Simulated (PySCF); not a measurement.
Input file:

```
{"job": {"kind": "nmr", "xc": "PBE0", "basis": "pcSseg-1"}, "charge": 0, "multiplicity": 1}
C      3.740358     0.193614    -0.025597
C      2.609655    -0.206590    -0.095953
Si     0.894829    -0.909119    -0.164848
N      0.051539    -0.636373     1.338633
B     -1.092735     0.138589     1.503077
C     -1.723265     0.867768     0.238971
C     -1.437167     0.207524    -1.110266
N     -0.009990     0.004560    -1.294809
H      4.725926     0.559626     0.029536
H      0.970841    -2.372012    -0.353167
H      0.458325    -1.069190     2.153500
H     -1.559567     0.273783     2.574206
H     -1.310879     1.881279     0.212664
H     -2.804659     0.983378     0.338755
H     -1.984284    -0.745532    -1.167899
H     -1.800267     0.846152    -1.922883
H      0.264341    -0.005428    -2.263830
```

Command:

```sh
OMP_NUM_THREADS=1 python probes_run.py task.json out
```

Geometry: GFN2-xTB.

Method: PBE0/pcSseg-1, SCF density, gas phase, non-relativistic in PySCF 2.14.0.

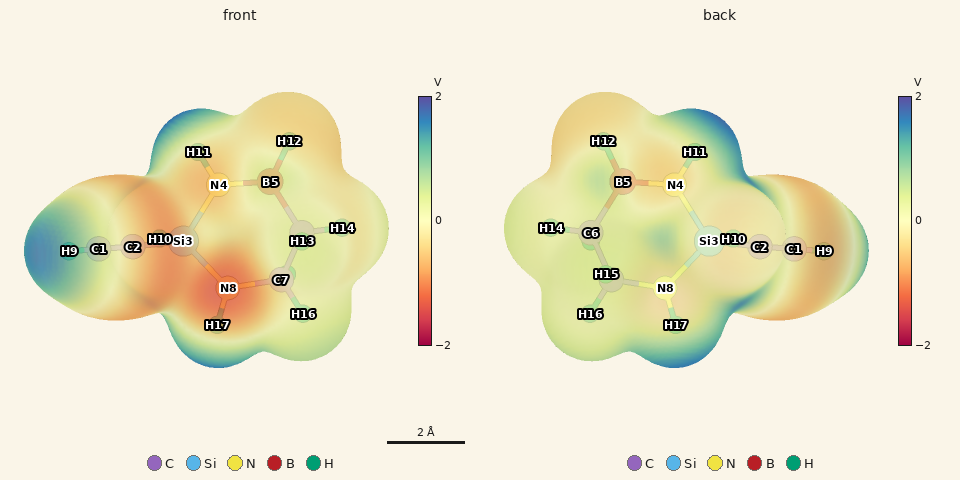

C$_{4}$H$_{9}$BN$_{2}$Si. The molecular electrostatic potential painted on the density surface at 0.002 e/bohr³, seen from the front and from behind; the colour scale runs from red (negative) to blue (positive).

### Which sites attract a positive test charge, and which a negative one?

A positive charge is drawn to the negative regions and a negative charge to the positive ones. The most negative region (about −1.3 V) lies over N8, the most positive (about +1.7 V) over H9, H11 and H17. N8 is a likely acceptor of a hydrogen bond.

### How polar is the molecule by this calculation?

Its dipole moment is 1.08 D.

Timing: the PBE0/pcSseg-1 NMR shielding run behind this (17 atoms in its input) needed 70 s of wall time on one thread of Arm Neoverse N1, with a peak memory of 0.89 GiB. The host was shared with other jobs.
